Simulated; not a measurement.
# Ca on Ni(111): change of the work function, part 2 of 4

Wanted: Δφ(θ) for Ca/Ni(111), starting from the fcc site.

Plane-wave DFT, PBE, built-in PAW.

So far, work function, upper face (eV): step 2 (the clean slab) 5.07.

## (3) Adsorbate added, k-mesh 4×4×1, coverage 0.111 ML

System of this step: Ca/Ni(111). The cell holds 37 atoms: 36 Ni and 1 Ca. Cell: a = 7.467 Å, b = 7.467 Å, c = 26.798 Å, α = 90.0°, β = 90.0°, γ = 60.0°. Vacuum lies along c.

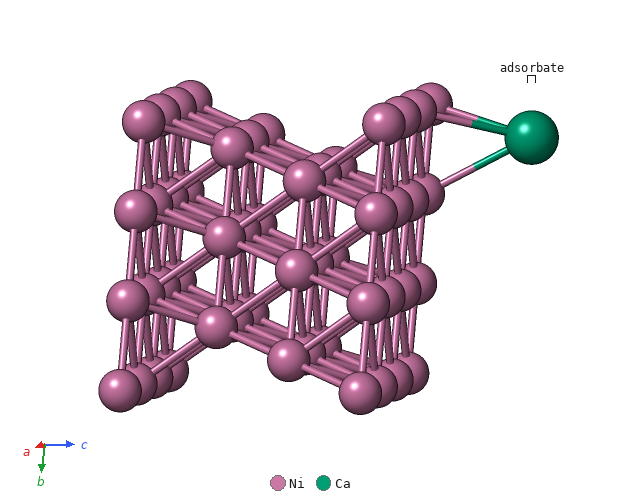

The cell of this step (nickel pink, calcium teal). Some periodic images of atoms are drawn too.

The clean slab as it ended is repeated in the plane and the adsorbate is set on one face; the cell's size fixes the coverage, and the k-mesh shrinks with it to keep the sampling density about even. Adsorbate and upper layers relax, since the dipole depends on the height.

input.yaml

```yaml
crystal:
  lattice:
    - [7.4670476093, 0.0, 0.0]
    - [3.7335238046, 6.4666529209, 0.0]
    - [0.0, 0.0, 26.7984795913]
  atoms:
    - { symbol: Ni, position: [0.0, 0.0, 0.3358399483], spin: 0.7 }
    - { symbol: Ni, position: [0.1111111111, 0.1111111111, 0.4116753306], spin: 0.72 }
    - { symbol: Ni, position: [0.2222222222, 0.2222222222, 0.4872585113], spin: 0.72 }
    - { symbol: Ni, position: [0.0, 0.0, 0.5620828667], spin: 0.7 }
    - { symbol: Ni, position: [0.0, 0.3333333333, 0.3358399483], spin: 0.7 }
    - { symbol: Ni, position: [0.1111111111, 0.4444444444, 0.4116753306], spin: 0.72 }
    - { symbol: Ni, position: [0.2222222222, 0.5555555556, 0.4872585113], spin: 0.72 }
    - { symbol: Ni, position: [0.0, 0.3333333333, 0.5620828667], spin: 0.7 }
    - { symbol: Ni, position: [0.0, 0.6666666667, 0.3358399483], spin: 0.7 }
    - { symbol: Ni, position: [0.1111111111, 0.7777777778, 0.4116753306], spin: 0.72 }
    - { symbol: Ni, position: [0.2222222222, 0.8888888889, 0.4872585113], spin: 0.72 }
    - { symbol: Ni, position: [0.0, 0.6666666667, 0.5620828667], spin: 0.7 }
    - { symbol: Ni, position: [0.3333333333, 0.0, 0.3358399483], spin: 0.7 }
    - { symbol: Ni, position: [0.4444444444, 0.1111111111, 0.4116753306], spin: 0.72 }
    - { symbol: Ni, position: [0.5555555556, 0.2222222222, 0.4872585113], spin: 0.72 }
    - { symbol: Ni, position: [0.3333333333, 0.0, 0.5620828667], spin: 0.7 }
    - { symbol: Ni, position: [0.3333333333, 0.3333333333, 0.3358399483], spin: 0.7 }
    - { symbol: Ni, position: [0.4444444444, 0.4444444444, 0.4116753306], spin: 0.72 }
    - { symbol: Ni, position: [0.5555555556, 0.5555555556, 0.4872585113], spin: 0.72 }
    - { symbol: Ni, position: [0.3333333333, 0.3333333333, 0.5620828667], spin: 0.7 }
    - { symbol: Ni, position: [0.3333333333, 0.6666666667, 0.3358399483], spin: 0.7 }
    - { symbol: Ni, position: [0.4444444444, 0.7777777778, 0.4116753306], spin: 0.72 }
    - { symbol: Ni, position: [0.5555555556, 0.8888888889, 0.4872585113], spin: 0.72 }
    - { symbol: Ni, position: [0.3333333333, 0.6666666667, 0.5620828667], spin: 0.7 }
    - { symbol: Ni, position: [0.6666666667, 0.0, 0.3358399483], spin: 0.7 }
    - { symbol: Ni, position: [0.7777777778, 0.1111111111, 0.4116753306], spin: 0.72 }
    - { symbol: Ni, position: [0.8888888889, 0.2222222222, 0.4872585113], spin: 0.72 }
    - { symbol: Ni, position: [0.6666666667, 0.0, 0.5620828667], spin: 0.7 }
    - { symbol: Ni, position: [0.6666666667, 0.3333333333, 0.3358399483], spin: 0.7 }
    - { symbol: Ni, position: [0.7777777778, 0.4444444444, 0.4116753306], spin: 0.72 }
    - { symbol: Ni, position: [0.8888888889, 0.5555555556, 0.4872585113], spin: 0.72 }
    - { symbol: Ni, position: [0.6666666667, 0.3333333333, 0.5620828667], spin: 0.7 }
    - { symbol: Ni, position: [0.6666666667, 0.6666666667, 0.3358399483], spin: 0.7 }
    - { symbol: Ni, position: [0.7777777778, 0.7777777778, 0.4116753306], spin: 0.72 }
    - { symbol: Ni, position: [0.8888888889, 0.8888888889, 0.4872585113], spin: 0.72 }
    - { symbol: Ni, position: [0.6666666667, 0.6666666667, 0.5620828667], spin: 0.7 }
    - { symbol: Ca, position: [0.1111111111, 0.1111111111, 0.6641600517] }
magnetization:
  spin_polarized: true
kpoints:
  mp_grid: { grid: [4, 4, 1] }
hamiltonian:
  xc: pbe
scf:
  occupations: { method: fermi_dirac, width: 0.1 }
  convergence: { dr2_threshold: 1.0e-08 }
efield:
  axis: 3
  dipole_correction: true
  ramp_position: 0.97
  ramp_width: 0.06
relax:
  f_tol: 0.02
  max_steps: 60
  constraints:
    - { sites: [0, 1, 4, 5, 8, 9, 12, 13, 16, 17, 20, 21, 24, 25, 28, 29, 32, 33] }
output:
  write_potential: true
  write_density: true
  volumetric_format: npy
```

The run is started by

```console
> dft run input.yaml --threads 4 --pin off --max-ram 16384MiB --backend cpu --events-out ev --progress --plain --runs-dir out
```

Numbers of over 12 decimals in the logs are rounded to 6 here.

Log:

```text
[...]
Crystal: 37 atoms, lattice volume = 1294.013 Å³
Basis set: ecut = 420 eV, 25409 PW (Γ), exchange–correlation on 100×100×360 points (8 copies of the dense FFT grid, shifted against one another)
Bands: 411, of which v1, the nominal top of the filled ones, is band 329 counted from 1 (328 counted from 0)
Symmetry: 6 space group operations
k-points: 4 of 16 (time reversal used)
[...]
Starting moments: Σ|m| = 25.56 μB on 36 of 37 sites
[...]
SCF iter   1: F=—  HF=-212004.675394 eV  |F-HF|=—  |Δ(HF+E_count)|=         —  Δρ=2.54e-2 (↑1.07e-2 ↓2.54e-2)  dr2=4.12e1  dr2_m=2.10e0  M=26.719 μB ∫|m|=28.147 μB  β_m=1.00  ethr=3.10e-3  p=-0.000 e·Å  D=-2.10e-8 V/Å  ΔV_dip=0.00 eV  dr2_dipole=3.39e0  V_vac-E_F(+/−)=7.17/7.17 eV  ⟨swp⟩=8.4  Hψ=15691  notcnv=0  defer=351
[...]
SCF iter  25: F=-212036.956118 eV  HF=-212036.956118 eV  |F-HF|=2.71e-9  |Δ(HF+E_count)|=   2.33e-9  Δρ=3.35e-7 (↑1.75e-7 ↓3.35e-7)  dr2=5.85e-9  dr2_m=1.91e-10  M=23.237 μB ∫|m|=26.965 μB  ethr=1.00e-12  p=0.702 e·Å  D=9.81e-2 V/Å  ΔV_dip=-2.63 eV  dr2_dipole=1.19e-9  V_vac-E_F(+/−)=2.45/5.08 eV  ⟨swp⟩=5.8  Hψ=18455  notcnv=0
SCF 1 converged in 25 iterations: F = -212036.956118 eV  dr2 = 5.85e-9
[...]
relax step   1: F+E_penalty+E_count = -212036.95611800 eV  Δ(F+E_penalty+E_count) = +0.000e0 eV  max|allowed force component| = 1.738e0 eV/Å  Δτ_max = 0.0000 Å  (25 SCF iters, accepted)
[...]
SCF iter  17: F=-212037.284757 eV  HF=-212037.284757 eV  |F-HF|=1.72e-9  |Δ(HF+E_count)|=  2.91e-10  Δρ=2.69e-7 (↑9.00e-8 ↓2.69e-7)  dr2=3.51e-9  dr2_m=1.33e-10  M=22.910 μB ∫|m|=26.644 μB  ethr=1.00e-12  p=0.763 e·Å  D=1.07e-1 V/Å  ΔV_dip=-2.86 eV  dr2_dipole=6.27e-10  V_vac-E_F(+/−)=2.22/5.08 eV  ⟨swp⟩=6.0  Hψ=17826  notcnv=0
SCF 2 converged in 17 iterations: F = -212037.284757 eV  dr2 = 3.51e-9
[...]
relax step   2: F+E_penalty+E_count = -212037.28475734 eV  Δ(F+E_penalty+E_count) = -3.286e-1 eV  max|allowed force component| = 1.430e0 eV/Å  Δτ_max = 0.1968 Å  (17 SCF iters, accepted)
SCF iter   1: F=—  HF=-212037.544795 eV  |F-HF|=—  |Δ(HF+E_count)|=         —  Δρ=2.45e-3 (↑1.71e-3 ↓2.45e-3)  dr2=4.20e-1  dr2_m=3.18e-2  M=22.720 μB ∫|m|=26.491 μB  β_m=1.00  ethr=2.08e-4  p=0.763 e·Å  D=1.07e-1 V/Å  ΔV_dip=-2.86 eV  dr2_dipole=8.61e-2  V_vac-E_F(+/−)=2.23/5.09 eV  ⟨swp⟩=7.2  Hψ=12405  notcnv=0  defer=325
[...]
SCF iter  16: F=-212037.511088 eV  HF=-212037.511088 eV  |F-HF|=3.09e-9  |Δ(HF+E_count)|=   1.14e-9  Δρ=2.80e-7 (↑9.40e-8 ↓2.80e-7)  dr2=3.14e-9  dr2_m=1.17e-10  M=22.667 μB ∫|m|=26.411 μB  ethr=1.00e-12  p=0.790 e·Å  D=1.10e-1 V/Å  ΔV_dip=-2.96 eV  dr2_dipole=4.45e-10  V_vac-E_F(+/−)=2.12/5.08 eV  ⟨swp⟩=6.2  Hψ=17658  notcnv=0
SCF 3 converged in 16 iterations: F = -212037.511088 eV  dr2 = 3.14e-9
[...]
relax step   3: F+E_penalty+E_count = -212037.51108844 eV  Δ(F+E_penalty+E_count) = -2.263e-1 eV  max|allowed force component| = 6.528e-1 eV/Å  Δτ_max = 0.1950 Å  (16 SCF iters, accepted)
[...]
relax step   4: F+E_penalty+E_count = -212037.55346653 eV  Δ(F+E_penalty+E_count) = -4.238e-2 eV  max|allowed force component| = 4.378e-1 eV/Å  Δτ_max = 0.1948 Å  (15 SCF iters, accepted)
[...]
relax step   5: F+E_penalty+E_count = -212037.56600186 eV  Δ(F+E_penalty+E_count) = -1.254e-2 eV  max|allowed force component| = 1.507e-1 eV/Å  Δτ_max = 0.0434 Å  (14 SCF iters, accepted)
SCF iter   1: F=—  HF=-212037.574053 eV  |F-HF|=—  |Δ(HF+E_count)|=         —  Δρ=5.69e-4 (↑3.48e-4 ↓5.69e-4)  dr2=8.96e-3  dr2_m=8.70e-4  M=22.576 μB ∫|m|=26.307 μB  β_m=1.00  ethr=4.25e-5  p=0.767 e·Å  D=1.07e-1 V/Å  ΔV_dip=-2.87 eV  dr2_dipole=5.97e-5  V_vac-E_F(+/−)=2.20/5.08 eV  ⟨swp⟩=3.5  Hψ=5752  notcnv=0  defer=358
[...]
SCF iter  12: F=-212037.571812 eV  HF=-212037.571812 eV  |F-HF|=2.62e-9  |Δ(HF+E_count)|=  7.28e-10  Δρ=6.08e-7 (↑2.15e-7 ↓6.08e-7)  dr2=5.94e-9  dr2_m=6.14e-10  M=22.574 μB ∫|m|=26.305 μB  ethr=1.00e-12  p=0.769 e·Å  D=1.08e-1 V/Å  ΔV_dip=-2.88 eV  dr2_dipole=3.63e-10  V_vac-E_F(+/−)=2.19/5.08 eV  ⟨swp⟩=6.0  Hψ=20616  notcnv=0
SCF 6 converged in 12 iterations: F = -212037.571812 eV  dr2 = 5.94e-9
relax step   6: F+E_penalty+E_count = -212037.57181151 eV  Δ(F+E_penalty+E_count) = -5.810e-3 eV  max|allowed force component| = 8.871e-3 eV/Å  Δτ_max = 0.0202 Å  (12 SCF iters, accepted)
NSCF: frozen V_eff on 4 k-points
[...]
SCF converged after 12 iterations
Magnetization: 22.5739 μB (340.2870 up, 317.7130 down)
Absolute magnetization: 26.3327 μB (∫|ρ↑−ρ↓|, with the PAW one-centre terms)
[...]
Per-site moments (μB) at R_I (Å): [(0.701269, 1.026719), (0.712844, 1.021683), (0.682987, 1.014373), (0.462028, 1.007363), (0.701269, 1.026719), (0.710127, 1.019604), (0.697580, 1.020724), (0.462028, 1.007363), (0.703673, 1.026719), (0.710127, 1.019604), (0.682987, 1.014373), (0.659396, 1.019698), (0.701269, 1.026719), (0.710127, 1.019604), (0.697580, 1.020724), (0.462028, 1.007363), (0.694430, 1.026719), (0.713675,  [...]
Free energy (F): -212037.571812 eV
[...]
Internal energy: -212035.463060 eV  (E = F + TS)
E sigma→0 (E₀):  -212036.517436 eV
Entropy (-TS):   -2.108751 eV (-56.993 meV/atom)
Fermi energy:    3.273451 eV
Dipole field:    D = 0.107594 V/Å  (p = 0.769419 e·Å, saw-weighted, corrected)
Work function:   Φ+ = 2.1924 eV   Φ− = 5.0758 eV
[...]
--- Forces (eV/Å), atoms counted from 1 ---
  atom   1  Ni     0.00257679     0.00148771     0.15339178
  atom   2  Ni    -0.00000000    -0.00000000    -0.14813387
  atom   3  Ni     0.00027514     0.00015885     0.00194308
  atom   4  Ni    -0.00768282    -0.00443568     0.00373847
  atom   5  Ni     0.00000000    -0.00297542     0.15339178
  atom   6  Ni     0.02916119     0.03716609    -0.14982125
  atom   7  Ni     0.00000310    -0.00000179    -0.00113601
  atom   8  Ni    -0.00000000     0.00887136     0.00373847
  atom   9  Ni    -0.00540801     0.00312231     0.14976986
  atom  10  Ni    -0.01760619    -0.04383737    -0.14982125
  atom  11  Ni     0.00000000    -0.00031770     0.00194308
  atom  12  Ni    -0.00068212     0.00039382    -0.00213541
  atom  13  Ni    -0.00257679     0.00148771     0.15339178
  atom  14  Ni     0.04676737     0.00667128    -0.14982125
  atom  15  Ni    -0.00000000     0.00000358    -0.00113601
  atom  16  Ni     0.00768282    -0.00443568     0.00373847
  atom  17  Ni     0.00128140     0.00073982     0.15336174
  atom  18  Ni    -0.00000000     0.00000000    -0.05162147
  atom  19  Ni    -0.00000310    -0.00000179    -0.00113601
  atom  20  Ni    -0.00060615    -0.00034996    -0.00403961
  atom  21  Ni     0.00000000    -0.00147963     0.15336174
  atom  22  Ni     0.01760619    -0.04383737    -0.14982125
  atom  23  Ni    -0.00294276     0.00169900     0.00287303
  atom  24  Ni    -0.00000000     0.00069992    -0.00403961
  atom  25  Ni     0.00000000    -0.00624463     0.14976986
  atom  26  Ni    -0.04676737     0.00667128    -0.14982125
  atom  27  Ni    -0.00027514     0.00015885     0.00194308
  atom  28  Ni     0.00000000    -0.00078764    -0.00213541
  atom  29  Ni    -0.00128140     0.00073982     0.15336174
  atom  30  Ni    -0.02916119     0.03716609    -0.14982125
  atom  31  Ni     0.00000000    -0.00339800     0.00287303
  atom  32  Ni     0.00060615    -0.00034996    -0.00403961
  atom  33  Ni     0.00540801     0.00312231     0.14976986
  atom  34  Ni    -0.00000000    -0.00000000    -0.27647118
  atom  35  Ni     0.00294276     0.00169900     0.00287303
  atom  36  Ni     0.00068212     0.00039382    -0.00213541
  atom  37  Ca     0.00000000     0.00000000     0.00187412
  max |Σ_I F_I| component: 2.09e-5 eV/Å
--- Band table (eV; the first three rows and the last of 8) ---
  k-point 0 ↑: bands = [... 325 lower, 2.5118, 2.5153, 2.5153, 2.5173, 2.5173, 2.5289, 2.5425, 2.5425, ... 78 higher]
  k-point 1 ↑: bands = [... 325 lower, 2.6021, 2.6162, 2.6175, 2.6504, 2.6508, 2.6632, 2.6700, 2.6833, ... 78 higher]
  k-point 2 ↑: bands = [... 325 lower, 2.6577, 2.6588, 2.6672, 2.6683, 2.6738, 2.6922, 2.7295, 2.7382, ... 78 higher]
  k-point 3 ↓: bands = [... 325 lower, 3.4076, 3.4599, 3.4854, 3.4928, 3.5072, 3.5119, 3.5394, 3.5482, ... 78 higher]
--- Relaxed structure (6 steps of the walk, 6 accepted, 0 SCFs on fresh bases) ---
  F+E_penalty+E_count = -212037.57181151 eV   max|allowed force component| = 8.871e-3 eV/Å
  atoms:
    - { symbol: Ni, position: [1.1111113280699722e-11, 1.111111328069972e-11, 0.335840] }
    - { symbol: Ni, position: [0.111111, 0.111111, 0.411675] }
    - { symbol: Ni, position: [0.222669, 0.222669, 0.486798] }
    - { symbol: Ni, position: [-0.00158819, -0.00158819, 0.560903] }
    - { symbol: Ni, position: [1.1111112030448567e-11, 0.333333, 0.335840] }
    - { symbol: Ni, position: [0.111111, 0.444444, 0.411675] }
    - { symbol: Ni, position: [0.222416, 0.555459, 0.488099] }
    - { symbol: Ni, position: [-0.00158819, 0.336510, 0.560903] }
    - { symbol: Ni, position: [-2.2222224060897133e-11, 0.666667, 0.335840] }
    - { symbol: Ni, position: [0.111111, 0.777778, 0.411675] }
    - { symbol: Ni, position: [0.222669, 0.887994, 0.486798] }
    - { symbol: Ni, position: [-0.000318246, 0.666826, 0.563181] }
    - { symbol: Ni, position: [0.333333, 1.1111113280699718e-11, 0.335840] }
    - { symbol: Ni, position: [0.444444, 0.111111, 0.411675] }
    - { symbol: Ni, position: [0.555459, 0.222416, 0.488099] }
    - { symbol: Ni, position: [0.336510, -0.00158819, 0.560903] }
    - { symbol: Ni, position: [0.333333, 0.333333, 0.335840] }
    - { symbol: Ni, position: [0.444444, 0.444444, 0.411675] }
    - { symbol: Ni, position: [0.555459, 0.555459, 0.488099] }
    - { symbol: Ni, position: [0.332627, 0.332627, 0.563677] }
    - { symbol: Ni, position: [0.333333, 0.666667, 0.335840] }
    - { symbol: Ni, position: [0.444444, 0.777778, 0.411675] }
    - { symbol: Ni, position: [0.557484, 0.887925, 0.487005] }
    - { symbol: Ni, position: [0.332627, 0.668079, 0.563677] }
    - { symbol: Ni, position: [0.666667, -2.22222043069289e-11, 0.335840] }
    - { symbol: Ni, position: [0.777778, 0.111111, 0.411675] }
    - { symbol: Ni, position: [0.887994, 0.222669, 0.486798] }
    - { symbol: Ni, position: [0.666826, -0.000318246, 0.563181] }
    - { symbol: Ni, position: [0.666667, 0.333333, 0.335840] }
    - { symbol: Ni, position: [0.777778, 0.444444, 0.411675] }
    - { symbol: Ni, position: [0.887925, 0.557484, 0.487005] }
    - { symbol: Ni, position: [0.668079, 0.332627, 0.563677] }
    - { symbol: Ni, position: [0.666667, 0.666667, 0.335840] }
    - { symbol: Ni, position: [0.777778, 0.777778, 0.411675] }
    - { symbol: Ni, position: [0.887925, 0.887925, 0.487005] }
    - { symbol: Ni, position: [0.666826, 0.666826, 0.563181] }
    - { symbol: Ca, position: [0.111111, 0.111111, 0.643489] }
```

Elapsed: 38 min, on 4 threads of Arm Neoverse V1, shared host; peak memory 10 GiB; 2.4 h of CPU time.

Step by step:

```csv
step,energy less that of the first step (eV),largest force component (eV/Å)
1,0.0000,1.7378
2,-0.3286,1.4301
3,-0.5550,0.6528
4,-0.5973,0.4378
5,-0.6099,0.1507
6,-0.6157,0.0089
```

The run keeps the 6 symmetry operations that it works with, so distortions that break them were not tested.

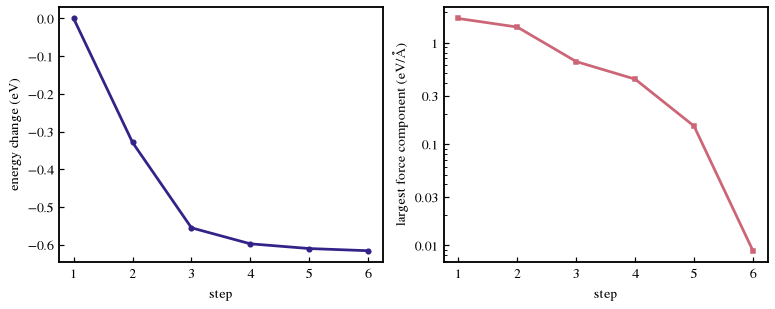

Energy and largest force along the relaxation.

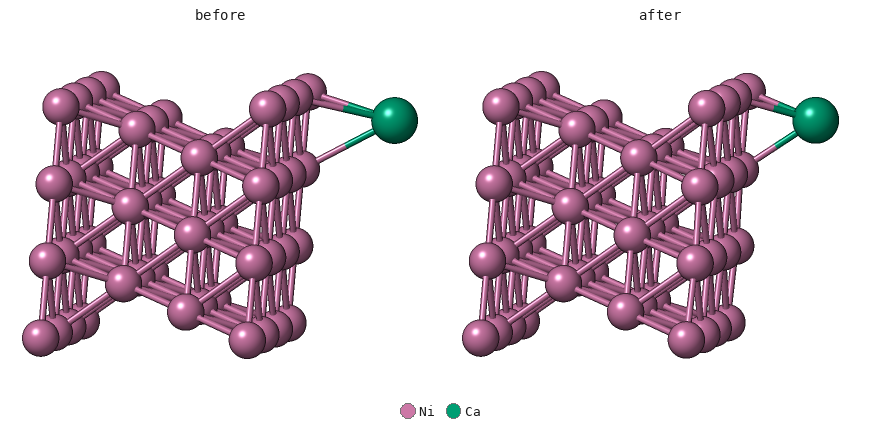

Before and after, at one scale.

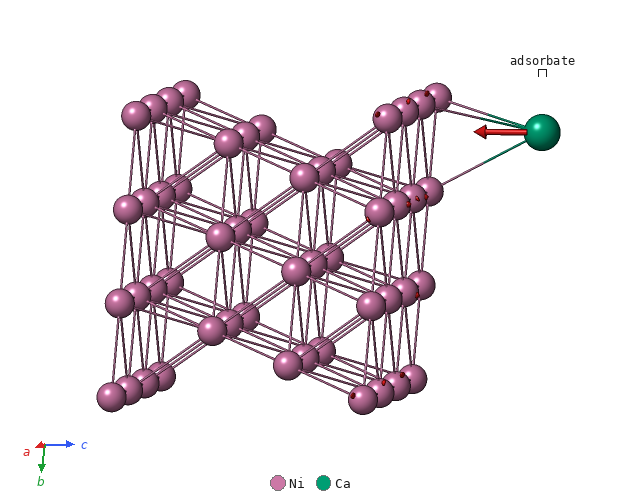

Displacements in the relaxation, exaggerated; the longest in the cell stands for 0.55 Å. Some periodic images of atoms are drawn too.

The atoms that moved most (Å):

```csv
atom,dx,dy,dz,length
Ca37,0.000,0.000,-0.554,0.554
Ni32,0.008,-0.005,0.043,0.044
Ni20,-0.008,-0.005,0.043,0.044
Ni24,0.000,0.009,0.043,0.044
Ni16,0.018,-0.010,-0.032,0.038
Ni4,-0.018,-0.010,-0.032,0.038
Ni8,0.000,0.021,-0.032,0.038
Ni12,-0.002,0.001,0.029,0.029
```

Final coordinates:

```xyz
37
Lattice="7.4670 0.0000 0.0000 3.7335 6.4667 0.0000 0.0000 0.0000 26.7985" Properties=species:S:1:pos:R:3
Ni    0.0000    0.0000    9.0000
Ni    1.2445    0.7185   11.0323
Ni    2.4940    1.4399   13.0454
Ni   -0.0178   -0.0103   15.0314
Ni    1.2445    2.1556    9.0000
Ni    2.4890    2.8741   11.0323
Ni    3.7346    3.5920   13.0803
Ni    1.2445    2.1761   15.0314
Ni    2.4890    4.3111    9.0000
Ni    3.7335    5.0296   11.0323
Ni    4.9780    5.7424   13.0454
Ni    2.4872    4.3121   15.0924
Ni    2.4890    0.0000    9.0000
Ni    3.7335    0.7185   11.0323
Ni    4.9780    1.4383   13.0803
Ni    2.5068   -0.0103   15.0314
Ni    3.7335    2.1556    9.0000
Ni    4.9780    2.8741   11.0323
Ni    6.2215    3.5920   13.0803
Ni    3.7256    2.1510   15.1057
Ni    4.9780    4.3111    9.0000
Ni    6.2225    5.0296   11.0323
Ni    7.4778    5.7419   13.0510
Ni    4.9780    4.3202   15.1057
Ni    4.9780    0.0000    9.0000
Ni    6.2225    0.7185   11.0323
Ni    7.4620    1.4399   13.0454
Ni    4.9780   -0.0021   15.0924
Ni    6.2225    2.1556    9.0000
Ni    7.4670    2.8741   11.0323
Ni    8.7116    3.6051   13.0510
Ni    6.2304    2.1510   15.1057
Ni    7.4670    4.3111    9.0000
Ni    8.7116    5.0296   11.0323
Ni    9.9453    5.7419   13.0510
Ni    7.4688    4.3121   15.0924
Ca    1.2445    0.7185   17.2445
```

Numbers from this step:

```
energy at zero smearing        : -212036.5174 eV
total moment                   : 22.57 μB
work function, upper face      : 2.192 eV
work function, lower face      : 5.076 eV
dipole along the normal        : 0.7694 e·Å
step between the vacuum levels : -2.883 eV
```

Running mean over 2.032 Å of the planar mean; the ramp of the sawtooth is left out. Electron's electrostatic potential energy less the Fermi level against z:

```csv
z (Å),electron's electrostatic potential energy less the Fermi level (eV)
4,5.08
6,5.02
8,-3.19
10,-10.3
12,-10.5
14,-10.5
16,-5.08
18,1.19
20,2.15
22,2.19
```

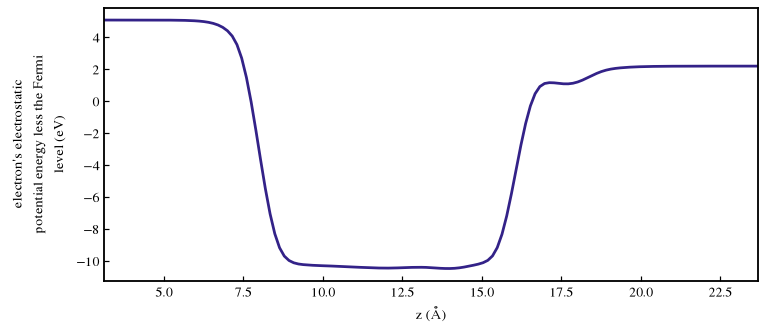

Electron's electrostatic potential energy less the Fermi level, plotted against z.

(Continued in part 3 of 4.)

[Logs are printed without paths, hosts, clocks, repeated set-up lines and the standing remarks that a program may print on its own settings, such as how far it seeks lower states.]

[Hosts, paths, dates, database ids (printed as entryN), source tags and the programs' standing remarks are cut or masked in the printed files.]

[Maps of the electrostatic potential energy from the program leave out the sawtooth potential of an applied field or a dipole correction, so their vacuum need not be flat; planar profiles and work functions include it.]
